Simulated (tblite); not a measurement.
Run report: C3H8FGaO, relaxed scan

- system: C3H8FGaO
- method: GFN2-xTB relaxed scan under a harmonic restraint, gas phase (tblite 0.8.0)

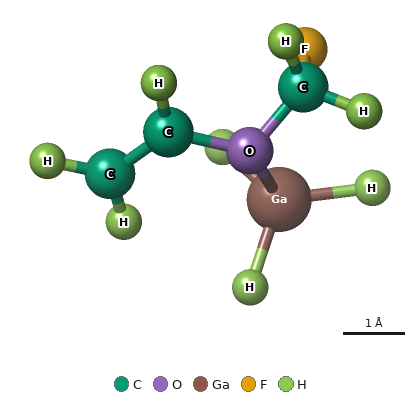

Fig. 1: The structure (ball-and-stick view, seen at a tilt). Sticks mark near contacts. Bond lengths as drawn: C–C 1.32 Å, C–F 1.38 Å, C–H 1.07 to 1.10 Å, C–O 1.37 to 1.39 Å, Ga–H 1.54 to 1.56 Å and Ga–O 2.23 Å.

## Input
```
{"job": {"xc": "GFN2-xTB", "basis": "xTB", "coordinate": [["t", [4, 1, 3, 2], 0.3333333333333333], ["t", [1, 3, 4, 2], 0.3333333333333333], ["t", [3, 4, 1, 2], 0.3333333333333333]], "kind": "drive"}, "charge": 0, "multiplicity": 1}
C      1.468633    -1.351154    -0.595273
C      0.960623    -0.193402    -0.958565
O     -0.337491     0.177218    -0.611372
Ga    -1.062650    -0.595429     1.349782
C     -0.565373     1.521223    -0.453448
F     -0.211674     1.872194     0.829958
H      2.449972    -1.646581    -0.917788
H      0.903791    -2.027088     0.030406
H      1.474260     0.534226    -1.578288
H      0.226260    -0.462574     2.189174
H     -2.286636     0.332927     1.560045
H     -1.408113    -2.019659     0.816890
H     -1.640274     1.711705    -0.545973
H      0.027994     2.145921    -1.137714
```

The first line tells a small driver script what to run in tblite; the rest is the geometry in Å.

Launched with:
```bash
OMP_NUM_THREADS=1 python <driver script> task.json out
```

## Log
```
point  coordinate     E/eV
  0     33.400     -556.86449
  1     42.100     -556.82445
```

## Summary

- outcome: converged
- hardware: 1 CPU thread, shared host
- wall time: 0.53 s
- peak memory: 0.18 GiB

Hardware: one thread of Arm Neoverse V1. The machine was shared with other jobs.
